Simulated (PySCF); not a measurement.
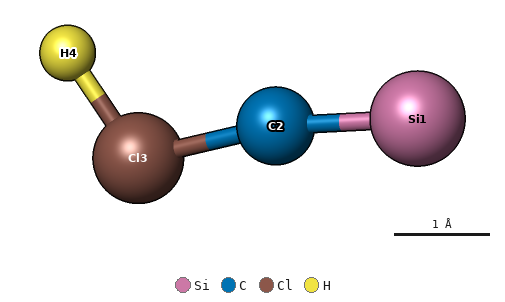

Fig. 1: The structure (ball-and-stick view, seen at an oblique angle; atoms are numbered from 1 in the order of the input).

**What a change does: single-point calculation on CHClSi**

System: CHClSi.
Method of the first run: RKS PBE-D4/def2-TZVPP, density fitting (PySCF 2.14.0).

The geometry comes from this level: PBE0-D4/def2-TZVP. Text and figures count atoms from 1; the logs count them from 0 in places.

### The input, the first run
```python
import json, numpy as np
from pyscf import gto, scf, dft, mp, cc
EV, BOHR = 27.211386245988, 0.529177210903
mol = gto.M(atom="""
Si 0.281912 1.692731 1.291133
C 0.298140 0.094525 0.920416
Cl 0.099430 -1.530350 0.709804
H 1.036049 -1.994813 -0.118535
""", basis="def2-tzvpp", charge=0, spin=0, max_memory=4335, verbose=0)
def mean_field(mol, dm=None):
    mf = dft.RKS(mol, xc="pbe").density_fit()
    mf.conv_tol = 1e-9; mf.grids.level = 4
    mf.kernel(dm0=dm)
    if not mf.converged: mf = mf.newton().run(mf.mo_coeff, mf.mo_occ)
    assert mf.converged
    return mf
def d4(mol):
    from pyscf.dispersion.dftd4 import DFTD4Dispersion
    real = gto.M(atom=[(mol.atom_pure_symbol(i), mol.atom_coord(i)) for i in range(4)], unit='B', charge=mol.charge, spin=None, basis='def2-svp', verbose=0)
    r = DFTD4Dispersion(real, xc="pbe", atm=True).get_dispersion(grad=True); return r["energy"], r["gradient"]
def energy_and_gradient(mol, dm=None):
    mf = mean_field(mol, dm); e, g = d4(mol)
    return mf, (mf.e_tot + e) * EV, (mf.nuc_grad_method().kernel()[:4] + g) * EV / BOHR
out = {}
mf = mean_field(mol); e = d4(mol)[0]
out.update(energy=(mf.e_tot + e) * EV, converged=True, dispersion=e * EV)
out['s2'] = mf.spin_square()[0]; out['nelec'] = mol.nelec
print(f"Total energy {out['energy']:.6f} eV, <S^2> {out['s2']:.4f}")
json.dump(out, open("out.json", "w"), default=float)
```

Launched with:
```bash
OMP_NUM_THREADS=2 python run.py
```

Hardware: 2 threads of Arm Neoverse V1, 23 GiB of memory available, shared host.

### Output (the first run)
```
Total energy -21438.703502 eV, <S^2> 0.0000
```

For the second run the input was changed thus:
```diff
-    mf = dft.RKS(mol, xc="pbe").density_fit()
+    mf = dft.RKS(mol, xc="pbe0").density_fit()
-    r = DFTD4Dispersion(real, xc="pbe", atm=True).get_dispersion(grad=True); return r["energy"], r["gradient"]
+    r = DFTD4Dispersion(real, xc="pbe0", atm=True).get_dispersion(grad=True); return r["energy"], r["gradient"]
```

Predict how the results change.

The total energies belong to different models, so their difference says nothing on which is more stable or more accurate. The functional changes from PBE to PBE0.

### Output (the second run)
```
Total energy -21440.106827 eV, <S^2> 0.0000
```

### The two runs side by side

```tsv
quantity	the first run	the second run
outcome	converged	converged
total energy (hartree)	−787.857822	−787.909393
basis functions	129	129
wall time (shared host)	7.3 s	6.2 s
```
